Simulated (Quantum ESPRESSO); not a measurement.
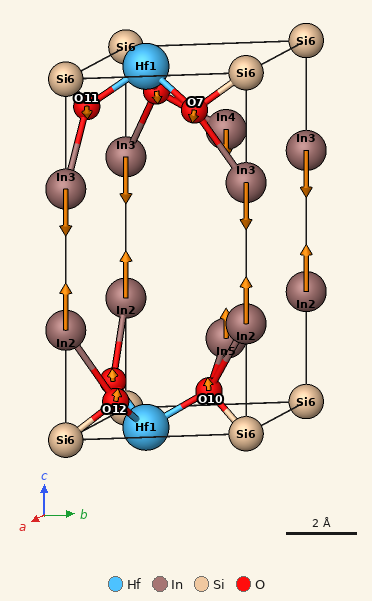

A relaxation of a crystal of HfIn4SiO6 (a generated structure, set up in P312). The starting structure is drawn; orange arrows show the displacements (the part carried along by the change of the cell is left out), magnified 20 times.

Style: ball-and-stick. Shown: the cell of the calculation, slightly off an axis.

The run lets cell and atoms move.

Theory: Kohn-Sham DFT of a periodic cell, PBE, SSSP 1.3 efficiency PBE (Quantum ESPRESSO 7.5).

Input
```
&CONTROL
  calculation = 'vc-relax'
  prefix = 'pwscf'
  outdir = './tmp'
  pseudo_dir = './pseudo'
  tprnfor = .true.
  tstress = .true.
  disk_io = 'low'
  nstep = 40
  forc_conv_thr = 0.0004
  etot_conv_thr = 1d-05
/
&SYSTEM
  ibrav = 0
  nat = 12
  ntyp = 4
  ecutwfc = 60
  ecutrho = 440
  nbnd = 67
  occupations = 'smearing'
  smearing = 'fd'
  degauss = 0.00367493
  nosym = .true.
/
&ELECTRONS
  conv_thr = 2.4d-09
  electron_maxstep = 120
  mixing_beta = 0.5
/
&IONS
  ion_dynamics = 'bfgs'
/
&CELL
  cell_dynamics = 'bfgs'
  press = 0
  press_conv_thr = 0.3
/
ATOMIC_SPECIES
Hf   178.4900 Hf-sp.oncvpsp.upf
In   114.8180 In.pbe-dn-rrkjus_psl.0.2.2.UPF
Si    28.0850 Si.pbe-n-rrkjus_psl.1.0.0.UPF
O     15.9990 O.pbe-n-kjpaw_psl.0.1.UPF
CELL_PARAMETERS angstrom
   5.2774300000    0.0000000000    0.0000000000
  -2.6387200000    4.5703900000    0.0000000000
   0.0000000000    0.0000000000   10.5590500000
ATOMIC_POSITIONS crystal
Hf     0.6666700000    0.3333300000    0.0000000000
In     0.0000000000    0.0000000000    0.3044600000
In     0.0000000000    0.0000000000    0.6955400000
In     0.3333300000    0.6666700000    0.7891900000
In     0.3333300000    0.6666700000    0.2108100000
Si     0.0000000000    0.0000000000    0.0000000000
O      0.9730000000    0.7049600000    0.8997200000
O      0.2950400000    0.0270000000    0.1002800000
O      0.2950400000    0.2680400000    0.8997200000
O      0.7319600000    0.7049600000    0.1002800000
O      0.7319600000    0.0270000000    0.8997200000
O      0.9730000000    0.2680400000    0.1002800000
K_POINTS automatic
4 4 2 0 0 0
```

Launched with:
```bash
OMP_NUM_THREADS=1 mpirun -n 4 pw.x -nk 2 -in pw.in > pw.out
```

Question: Atoms of which element are displaced furthest, and by how much?

Answer: Indium: up to 0.070 Å, against 0.020 Å for oxygen.

Question: What happened in the run?

Answer: The largest moves relative to the cell, 0.070 Å, are those of In atoms. Largest moves by element: In 0.070 Å, O 0.020 Å. Hf and Si stay in place. The drawn cell changes as follows: a = b 5.277 → 5.265 Å (−0.2 %), c 10.559 → 10.357 Å (−1.9 %); the volume changes by −2.4 %. Near-neighbour distances that change, for instance: In–O 2.621 → 2.629 Å, Hf–O 2.100 → 2.094 Å, In–O 2.325 → 2.320 Å. The space group stays P312 (No. 149). Over 19 geometry steps the energy falls by 0.4 meV per atom. Largest force component: 0.076 eV/Å at the start, 0.0082 eV/Å at the end. The pressure goes from −0.27 to 0.00 GPa.

Limits of the set-up: layers or molecules are held without a dispersion correction, so their spacing is unreliable.

Cost: the PBE cell relaxation behind this (12 atoms in its input) took 60 min (wall time) on 4 MPI ranks of Intel Xeon Platinum 8375C (Ice Lake). The host was shared with other jobs, which can slow a run.
